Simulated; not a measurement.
System: CHOSi₂ (charge −1).

```xyz
5

C    -0.0844    0.0847   -0.7269
O    -2.3502   -0.1951    1.4574
Si    0.9382    1.2974    0.2310
Si   -1.0234    0.2950    0.7624
H     0.0633   -0.3712   -1.7174
```

Geometry: r2SCAN-D4/def2-SVPD.

Computed with isolated molecule in a Gaussian basis; Kohn-Sham density functional theory, functional PBE0.

Question: Predict the electron density and electron localisation function between the atoms.

Answer: Si–O (1.58 Å): the density is about 1.4 e/Å³ at the midpoint; the ELF peaks at about 0.85 between the atoms; a polar covalent bond.
C–Si (1.77 Å): ρ at the midpoint is about 0.99 e/Å³; the ELF peaks at about 0.85 between the atoms: a covalent bond.
Si–Si (2.27 Å): ρ at the midpoint is about 0.53 e/Å³; the ELF reaches about 0.60 near the midpoint.
C–H (1.10 Å): ρ at the midpoint is about 1.9 e/Å³; the ELF climbs to about 1 towards the hydrogen, as it does in any bond to H; an ordinary covalent bond to hydrogen.

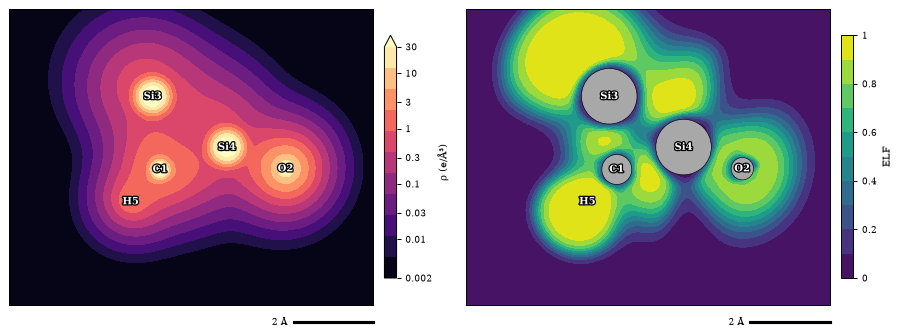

Computed electron density and electron localisation function on the molecular plane, in this order. Grey discs cover the atomic cores in the ELF map. 

Time and hardware: the run behind this (5 atoms in its input) took 3.9 s of wall time on one thread of Intel Xeon 6975P-C (Granite Rapids). Command: `dft run input.yaml --threads 1 --pin off --max-ram 2610MiB --events-out events.jsonl --progress --plain --runs-dir runs`. The host was shared with other jobs. The program was a development build.
